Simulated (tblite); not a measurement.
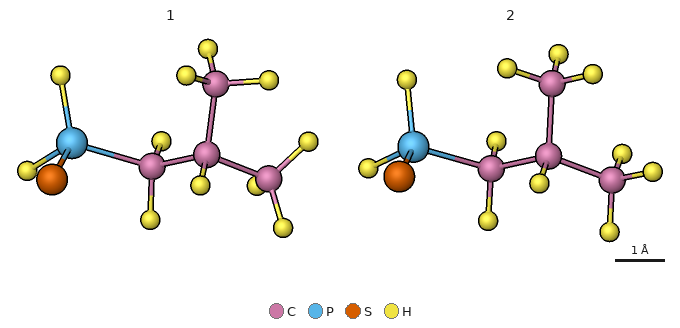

Two geometries of C4H11PS, drawn at one scale. One is the start of a relaxation, the other its converged end. The picture is a ball-and-stick view, seen at a tilt.

Theory: GFN2-xTB geometry optimisation, gas phase in tblite 0.8.0. 

Q: Which geometry has the lower energy?

A: Structure 2 is the relaxed one. After 82 geometry steps the energy has fallen by 39.8 kcal/mol. The largest moves after the best rigid fit, 0.85 Å, are those of H atoms. By element the largest moves are H 0.85 Å, S 0.50 Å, P 0.21 Å, C 0.14 Å. Some distances before and after: P–S 1.740 → 1.923 Å, C–P 1.787 → 1.835 Å, C–C 1.482 → 1.529 Å, C–H 1.129 → 1.087 Å. Among the angles between lasting bonds that change: S–P–H 104.5° → 116.1°, C–P–H 114.5° → 104.6°, H–P–H 106.5° → 97.7°. Groups turn about C–C by about 45°, C–C by about 20°. The run took 0.43 s on 1 thread of Arm Neoverse V2, on a shared host.
